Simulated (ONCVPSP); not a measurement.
## Run report: Co, pseudopotential generation

Cobalt (Co, Z = 27), core [Ne] 3s2, reference valence 3p6 3d7 4s0.5 (an ion of charge +1.5), valence charge 15. Computed at this level: ONCV potential, PBE, scalar-relativistic, made with ONCVPSP 4.0.1.

## The input
```
# ATOM AND REFERENCE CONFIGURATION
# atsym  z   nc   nv     iexc    psfile
  Co 27.00    4    3        4      upf
#
#   n    l    f
    1    0    2.00
    2    0    2.00
    2    1    6.00
    3    0    2.00
    3    1    6.00
    3    2    7.00
    4    0    0.50
#
# PSEUDOPOTENTIAL AND OPTIMIZATION
# lmax
    2
#
#   l,   rc,      ep,       ncon, nbas, qcut
    0    2.30    0.00    4    9    3.70
    1    0.95    0.00    4    8   16.00
    2    1.00    0.00    5   10   15.10
#
# LOCAL POTENTIAL
# lloc, lpopt,  rc(5),   dvloc0
    4    3    0.70    6.00
#
# VANDERBILT-KLEINMAN-BYLANDER PROJECTORs
# l, nproj, debl
    0    2    4.00
    1    2    2.80
    2    2    2.50
#
# MODEL CORE CHARGE
# icmod, fcfact, rcfact
    1    0.55    0.00
#
# LOG DERIVATIVE ANALYSIS
# epsh1, epsh2, depsh
   -4.00    5.00    0.02
#
# OUTPUT GRID
# rlmax, drl
    6.00    0.01
#
# TEST CONFIGURATIONS
# ncnf
    4
# nvcnf
#   n    l    f
    3
    3    1    6.00
    3    2    7.00
    4    0    2.00
#
    3
    3    1    6.00
    3    2    7.00
    4    0    1.00
#
    3
    3    1    6.00
    3    2    7.00
    4    0    0.00
#
    3
    3    1    6.00
    3    2    8.00
    4    0    0.00
#
```

Hardware: 1 CPU thread, shared host.

Run as:
```bash
oncvpsp.x < Co.dat > Co.out
```

## Output (extracts)
```
ONCVPSP  (Optimized Norm-Conservinng Vanderbilt PSeudopotential)
scalar-relativistic version 4.0.1

#   n    l    f        energy (Ha)
    1    0    2.00    -2.7955216E+02
    2    0    2.00    -3.3536525E+01
    2    1    6.00    -2.8794588E+01
    3    0    2.00    -4.2698756E+00
    3    1    6.00    -2.9193565E+00
    3    2    7.00    -8.0332122E-01
    4    0    0.50    -6.1568616E-01

Reference configufation results
  iterations    23
  all-electron total energy (Ha)   -1.39254326D+03

Begin loop to  construct optimized pseudo wave functions
and semi-local pseudopoentials for all angular momenta

   Wellstate for l =  0  n =  7
     eigenvalue =   3.3843
     asymptotic potential =   3.8843
     half-point radius =  3.9488

Calculating optimized projector #   1

 for l=   0

    Fraction of norm inside rc  0.448693
    Optimizing pswf for qcut=   3.69 a_B^-1,  ecut=   6.82 Ha
    Residual kinetic energy error=  6.99D-05 Ha

    Energy error per electron        Cutoff
         Ha          eV             Ha
         0.01000     0.27211        3.48
         0.00100     0.02721        5.10
         0.00010     0.00272        6.99
         0.00001     0.00027       25.98

Calculating optimized projector #   2

 for l=   0

    Fraction of norm inside rc  0.116007
    Optimizing pswf for qcut=   3.69 a_B^-1,  ecut=   6.82 Ha
    Residual kinetic energy error=  2.55D-02 Ha

    Energy error per electron        Cutoff
         Ha          eV             Ha
         0.01000     0.27211        7.74
         0.00100     0.02721       24.10
         0.00010     0.00272       55.69
         0.00001     0.00027       63.30

WARNING wellstate: negative energy specified for n= 4 l=  1
WARNING scattering state with energy  0.25000000
WARNING will be used for the first projector

   Wellstate for l =  1  n =  5
     eigenvalue =   0.2500
     asymptotic potential =   0.7500
     half-point radius =  5.0127

Calculating optimized projector #   1

 for l=   1

    Fraction of norm inside rc  0.703121
    Optimizing pswf for qcut=  16.00 a_B^-1,  ecut= 128.08 Ha
    Residual kinetic energy error=  3.52D-08 Ha

    Energy error per electron        Cutoff
         Ha          eV             Ha
         0.01000     0.27211       28.37
         0.00100     0.02721       68.32
         0.00010     0.00272       87.43
         0.00001     0.00027      101.70

Calculating optimized projector #   2

 for l=   1

    Fraction of norm inside rc  0.022559
    Optimizing pswf for qcut=  16.00 a_B^-1,  ecut= 128.08 Ha
    Residual kinetic energy error=  3.34D-09 Ha

    Energy error per electron        Cutoff
         Ha          eV             Ha
         0.01000     0.27211       19.26
         0.00100     0.02721       28.31
         0.00010     0.00272       67.59
         0.00001     0.00027       88.11

   Wellstate for l =  2  n =  5
     eigenvalue =   1.6967
     asymptotic potential =   2.1967
     half-point radius =  3.0969

Calculating optimized projector #   1

 for l=   2

    Fraction of norm inside rc  0.575757
    Optimizing pswf for qcut=  15.08 a_B^-1,  ecut= 113.74 Ha
    Residual kinetic energy error=  2.57D-05 Ha

    Energy error per electron        Cutoff
         Ha          eV             Ha
         0.01000     0.27211       78.60
         0.00100     0.02721       93.99
         0.00010     0.00272      106.14
         0.00001     0.00027      185.17

Calculating optimized projector #   2

 for l=   2

    Fraction of norm inside rc  0.049718
    Optimizing pswf for qcut=  15.08 a_B^-1,  ecut= 113.74 Ha
    Residual kinetic energy error=  1.38D-05 Ha

    Energy error per electron        Cutoff
         Ha          eV             Ha
         0.01000     0.27211       68.46
         0.00100     0.02721       88.12
         0.00010     0.00272      102.86
         0.00001     0.00027      117.23

Construct Vanderbilt / Kleinmman-Bylander projectors

B matrix Hermiticity error, ll=   0
   1   2    1.2306E-04

  Orthonormal projector coefficients  1.0425E+01  1.0634E+00

B matrix Hermiticity error, ll=   1
   1   2   -2.8132E-04

  Orthonormal projector coefficients  5.8873E+00  9.5156E-01

B matrix Hermiticity error, ll=   2
   1   2   -2.3669E-04

  Orthonormal projector coefficients -1.6713E+01 -3.5244E+00

Model core correction analysis
  based on d2Exc/dn_idn_j

d2excae - all-electron derivatives

   -3.831137D-02   -2.908959D-02   -3.643733D-03
   -2.908774D-02   -2.702335D-02   -7.952217D-03
   -3.618870D-03   -7.829047D-03   -1.824333D-02

d2excps - pseudofunction derivatives with no core correction

   -4.385160D-02   -3.567088D-02   -3.068255D-03
   -3.566938D-02   -3.191278D-02   -8.033161D-03
   -3.046149D-03   -7.924722D-03   -1.890392D-02

rms 2nd derivative error    3.976925E-03

Polynomial model core charge

d2excps - pseudofunction derivatives with core correction

   -3.799563D-02   -3.105241D-02   -2.962656D-03
   -3.105052D-02   -2.808295D-02   -7.767752D-03
   -2.937751D-03   -7.644504D-03   -1.831395D-02

rms 2nd derivative error    1.050316E-03

Pseudoatom total energy -106.938385

Diagnostic tests using Vanderbilt-Kleinman-Bylander pseudopotentials
  1 or more projectors used as specified by nproj input data

   l    rcore       rmatch      e in        delta e   norm test  slope test

   0   2.3027481   2.3726645  -0.6156862  -0.0000011   1.0000218   1.0000349
   0   2.3027481   2.3726645   3.3843138   0.0000666   1.0001298   1.0001298

   1   0.9500474   0.9788929  -2.9193565  -0.0000307   1.0001809   1.0002316
   1   0.9500474   0.9788929   0.2500000   0.0000428   1.0004403   1.0004403

   2   1.0025986   1.0330397  -0.8033212  -0.0000005   1.0001213   1.0001181
   2   1.0025986   1.0330397   1.6966788  -0.0000169   1.0003760   1.0003760

 Testing for bound ghosts
   n   l    E NL Schr. Eq   E Basis Diag.   E Cutoff

       0                       -2.457503     65.50  WARNING - GHOST(-)
   1   0       -0.615687       -0.614816     65.50

   2   1       -2.919387       -2.918074    335.12

   3   2       -0.803322       -0.783142    550.91

 Testing for highly-localized positive-energy ghosts
       l    <radius>/rc     E Basis Diag.   E Cutoff

Test configuration 0

   n   l     f        eae           eps        diff
   1   0  2.0000 -279.55216075
   2   0  2.0000  -33.53652515
   2   1  6.0000  -28.79458805
   3   0  2.0000   -4.26987561
   3   1  6.0000   -2.91935651   -2.91938719   -3.07D-05
   3   2  7.0000   -0.80332122   -0.80332177   -5.42D-07
   4   0  0.5000   -0.61568616   -0.61568730   -1.14D-06

    Total energies and differences
      AE_ref= -1.39254326D+03  AE_tst= -1.39254326D+03  dif=  0.00D+00
      PS_ref= -1.06938385D+02  PS_tst= -1.06938385D+02  dif=  1.42D-14
      PSP excitation error= -1.42D-14

Test configuration 1

   n   l     f        eae           eps        diff
   1   0  2.0000 -279.04129361
   2   0  2.0000  -33.03777093
   2   1  6.0000  -28.29482653
   3   0  2.0000   -3.76330270
   3   1  6.0000   -2.41210144   -2.41625087   -4.15D-03
   3   2  7.0000   -0.30149814   -0.30429269   -2.79D-03
   4   0  2.0000   -0.20102196   -0.20034300    6.79D-04

    Total energies and differences
      AE_ref= -1.39254326D+03  AE_tst= -1.39314596D+03  dif= -6.03D-01
      PS_ref= -1.06938385D+02  PS_tst= -1.07540373D+02  dif= -6.02D-01
      PSP excitation error= -7.11D-04

Test configuration 2

   n   l     f        eae           eps        diff
   1   0  2.0000 -279.36759378
   2   0  2.0000  -33.35691557
   2   1  6.0000  -28.61456758
   3   0  2.0000   -4.08745788
   3   1  6.0000   -2.73676600   -2.73842360   -1.66D-03
   3   2  7.0000   -0.62324404   -0.62432953   -1.09D-03
   4   0  1.0000   -0.46903058   -0.46856525    4.65D-04

    Total energies and differences
      AE_ref= -1.39254326D+03  AE_tst= -1.39281409D+03  dif= -2.71D-01
      PS_ref= -1.06938385D+02  PS_tst= -1.07209115D+02  dif= -2.71D-01
      PSP excitation error= -1.01D-04

Test configuration 3

   n   l     f        eae           eps        diff
   1   0  2.0000 -279.74961545
   2   0  2.0000  -33.72818336
   2   1  6.0000  -28.98672406
   3   0  2.0000   -4.46431717
   3   1  6.0000   -3.11384592   -3.11198241    1.86D-03
   3   2  7.0000   -0.99457889   -0.99330893    1.27D-03

    Total energies and differences
      AE_ref= -1.39254326D+03  AE_tst= -1.39219723D+03  dif=  3.46D-01
      PS_ref= -1.06938385D+02  PS_tst= -1.06592156D+02  dif=  3.46D-01
      PSP excitation error= -2.04D-04

Test configuration 4

   n   l     f        eae           eps        diff
   1   0  2.0000 -279.16339269
   2   0  2.0000  -33.12866198
   2   1  6.0000  -28.38863049
   3   0  2.0000   -3.88133864
   3   1  6.0000   -2.53639014   -2.53418036    2.21D-03
   3   2  8.0000   -0.44989369   -0.44899143    9.02D-04

    Total energies and differences
      AE_ref= -1.39254326D+03  AE_tst= -1.39290814D+03  dif= -3.65D-01
      PS_ref= -1.06938385D+02  PS_tst= -1.07301876D+02  dif= -3.63D-01
      PSP excitation error= -1.39D-03
```

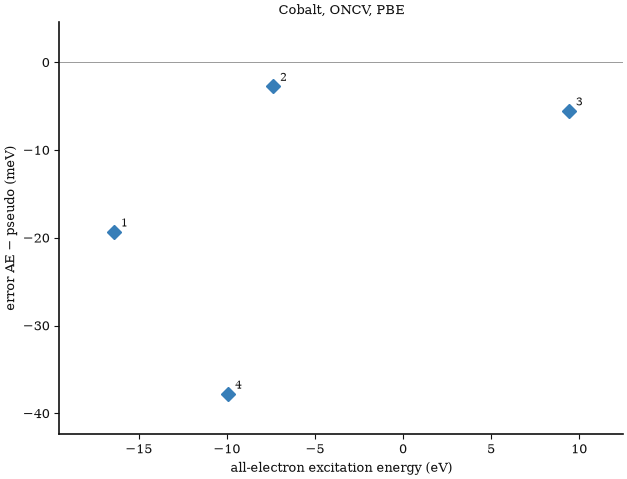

Figure 1. Errors, all-electron minus pseudo, of the energies of valence configurations relative to the unpolarised reference 3p6 3d7 4s0.5. Points: 1 = 3p6 3d7 4s2; 2 = 3p6 3d7 4s1; 3 = 3p6 3d7 4s0; 4 = 3p6 3d8 4s0.

- Worst configuration: 3p6 3d8 4s0 (charge +1): the error is -38 meV on an all-electron energy of -9.93 eV relative to the reference, or 0.38 %.
- Configurations within 10 meV and within 50 meV: 2 and 4 of 4.
- Errors in meV: 3p6 3d7 4s2: -19; 3p6 3d7 4s1: -2.7; 3p6 3d7 4s0: -5.6; 3p6 3d8 4s0: -38. The potential isn't sound: its ghost test gives GHOST(-) flagged for s at -66.9 eV; no localised positive-energy state flagged.

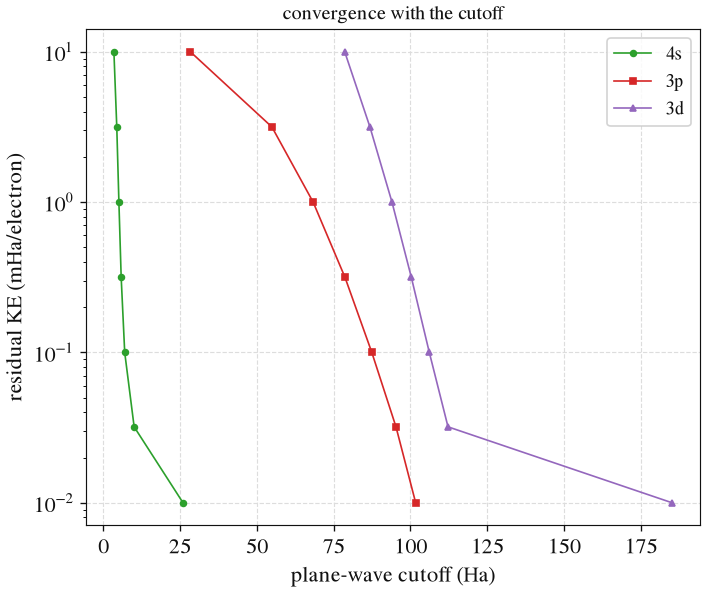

Figure 2. Residual kinetic energy of the pseudo-waves (the first of each channel, and further valence shells) beyond the plane-wave cutoff, as the generator prints it.

- Cutoffs for 1 mHa per electron: 3d: 94 Ha; 3p: 68 Ha; 4s: 5.1 Ha.
- Cutoffs for the occupied states: 94 Ha for 1 mHa and 106 Ha for 0.1 mHa per electron. The first is set by 3d.
- Hardest wave at 1 mHa per electron: 3d, with rc = 1.00 bohr and qcut = 15.1 1/bohr. The optimisation minimises, but can't always remove, the kinetic energy above qcut²/2 = 114.0 Ha, and a larger rc would as a rule soften the wave at some cost in transferability.

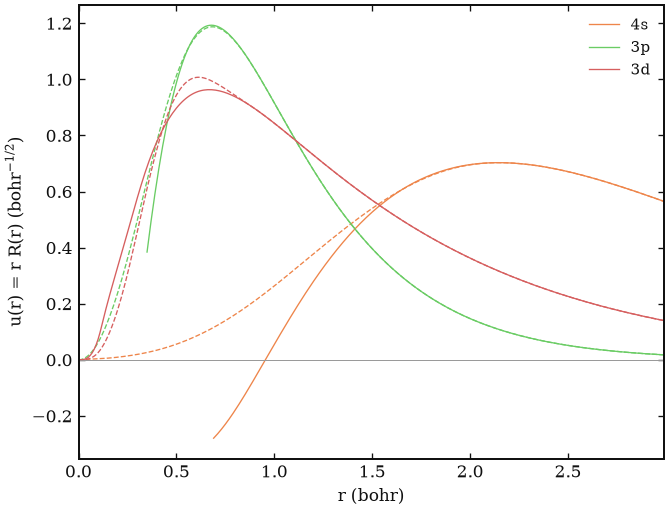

Figure 3. All-electron valence functions (solid) with their pseudo partners (dashed). The innermost oscillations of some all-electron curves aren't drawn. Reference configuration 3p6 3d7 4s0.5.

- Matching radii: 4s at 2.30 bohr; 3p at 0.95 bohr; 3d at 1.00 bohr. The curves merge smoothly, so the plot gives these only roughly.
- Nodes of the pseudo-waves: 4s has no node; 3p has no node; 3d has no node.

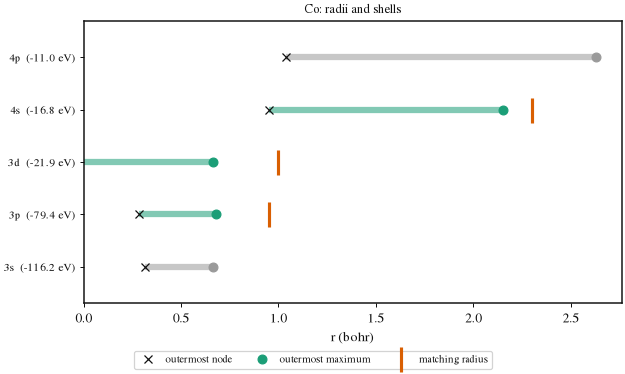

Figure 4. Outer shells of the all-electron reference atom: each bar runs from the outermost node (or the nucleus) to the outermost maximum of u(r); the tick is the radius chosen for the pseudo-wave. Shells without a tick have no pseudo-wave of their own. Levels, nodes and maxima are from ld1.x, scalar-relativistic.

- Radii against the shells: 3p: 0.95 bohr, outside the maximum; 3d: 1.00 bohr, outside the maximum; 4s: 2.30 bohr, outside the maximum.

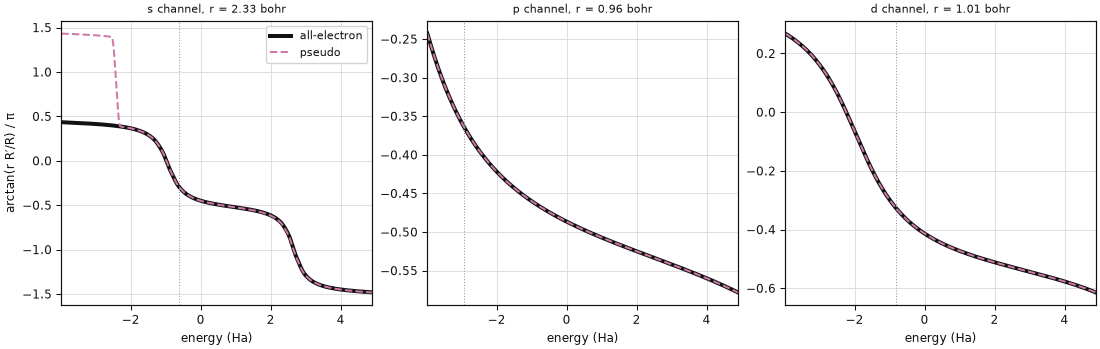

Figure 5. Unwrapped phase arctan(r R′/R) in units of π against energy, all-electron (solid) and pseudo (dashed); the pseudo phase is matched to the all-electron one at the reference energy. Here R(r) is the radial function. A near-vertical step is a level narrower than the spacing of the points behind the curves. The dotted line marks the reference energy of the channel. Not drawn: f: not judged.

- Ghost states: Going away from the reference energies, the phases part by more than π/2 in: s at about -2.4 Ha (below its reference energy, pseudo phase higher, at the flagged ghost). Such a step is either a state that only one of the two atoms has or an ordinary level shifted in energy. The separate test gives: GHOST(-) flagged for s at -66.9 eV; no localised positive-energy state flagged.
- Range over which the phases agree within 0.05 rad: s: from about -2.4 Ha upwards; p: over the whole range drawn; d: over the whole range drawn.

## Summary

- outcome: generated, with a ghost state
- cutoffs needed: 94 Ha and 106 Ha (the cutoffs at which the residual kinetic energy of the hardest occupied pseudo-wave falls to 1 and 0.1 mHa per electron)
- ghost test: GHOST(-) flagged for s at -66.9 eV; no localised positive-energy state flagged
- largest excitation error: -38 meV (all-electron minus pseudo) for 3p6 3d8 4s0, out of 4 test configurations
- rms error of d²Exc/dni dnj: 3.98 mHa without and 1.05 mHa with the model core
- range over which the phases arctan(r R′/R) at the test radius agree within 0.05 rad (a looser test near the poles than one of phase shifts): s: from about -2.4 Ha upwards; p: over the whole range computed; d: over the whole range computed; f: not judged, local potential alone
- wall time: 4.3 s

## Notes

The potential has a bound ghost state, so it can't be used as it stands. Warnings of the program, in the generation or the tests: wellstate: negative energy specified for n= 4 l= 1.
